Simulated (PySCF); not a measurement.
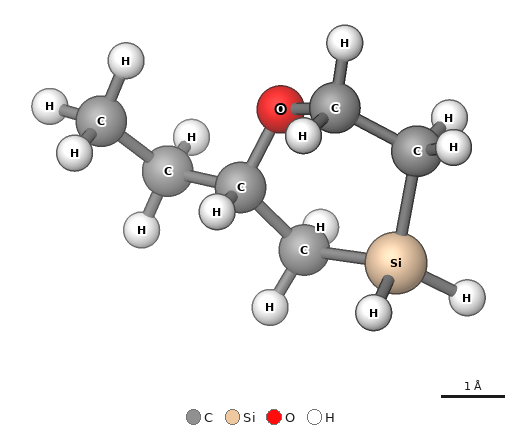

Starting structure of C6H14OSi. Style: ball-and-stick. Shown from a free direction.

The start comes from GFN2-xTB. Its atoms were then displaced at random by about 0.01 Å.

Level of theory: PySCF 2.14.0, density-fitted response routines, PBE0-D3(BJ)/def2-SVP geometry optimisation, gas phase.

```xyz
22

C    -2.8059    0.2255    0.8783
C    -2.0045    0.1677   -0.4044
C    -0.5617   -0.2047   -0.1275
C     0.2543   -0.4974   -1.4193
Si    2.0473   -0.8446   -1.0381
C     2.4301    0.4743    0.2959
C     1.2492    0.5886    1.2481
O     0.0435    0.8839    0.5922
H    -2.3799    0.9725    1.5766
H    -2.8686   -0.7220    1.3746
H    -3.8514    0.5641    0.6593
H    -1.9980    1.1435   -0.8943
H    -2.4550   -0.5580   -1.0902
H    -0.5363   -1.1007    0.5273
H     0.1186    0.3563   -2.0710
H    -0.2542   -1.3265   -1.9130
H     2.8983   -0.6731   -2.2152
H     2.1911   -2.1781   -0.4484
H     2.6021    1.4339   -0.1633
H     3.2982    0.2365    0.8850
H     1.1213   -0.3372    1.8234
H     1.3962    1.4001    1.9375
```

> Predict the outcome.

Over 8 geometry steps the energy falls by 4.36 kcal/mol. H10 moves most after the best rigid fit: 0.16 Å. By element the largest moves are H 0.16 Å, C 0.10 Å, O 0.07 Å, Si 0.06 Å. Some distances before and after: Si5–H18 1.465 → 1.499 Å, Si5–H17 1.463 → 1.496 Å, C1–H10 1.071 → 1.102 Å, Si5–C6 1.915 → 1.887 Å. Among the angles between lasting bonds that change: C3–C4–H16 105.9° → 110.3°, Si5–C4–H15 113.0° → 108.9°, H17–Si5–H18 111.9° → 108.3°. The run took 4.2 min on 1 thread of Arm Neoverse N1 (shared host).

The structure at the end:

```xyz
22

C    -2.8188    0.3227    0.8826
C    -2.0093    0.1249   -0.3870
C    -0.5542   -0.2337   -0.1275
C     0.2255   -0.4963   -1.4220
Si    2.0505   -0.7872   -1.0414
C     2.4133    0.4719    0.3162
C     1.2179    0.5437    1.2687
O     0.0076    0.8262    0.6180
H    -2.3669    1.1087    1.5041
H    -2.8527   -0.6010    1.4830
H    -3.8560    0.6128    0.6574
H    -2.0229    1.0458   -0.9954
H    -2.4507   -0.6696   -1.0113
H    -0.5285   -1.1554    0.4968
H     0.1336    0.3899   -2.0742
H    -0.2156   -1.3460   -1.9678
H     2.9229   -0.6073   -2.2433
H     2.2514   -2.1774   -0.5166
H     2.5662    1.4618   -0.1462
H     3.3327    0.2273    0.8725
H     1.1289   -0.4056    1.8385
H     1.3598    1.3481    2.0082
```

The end point in the same view:

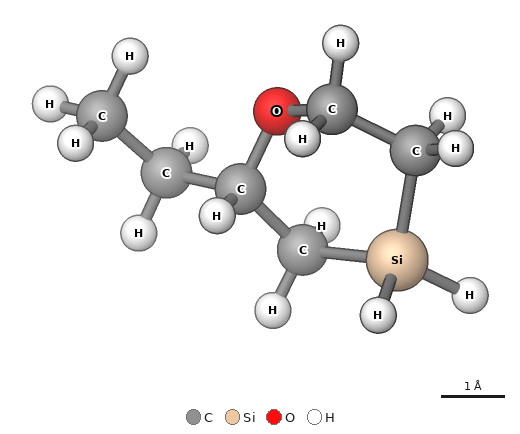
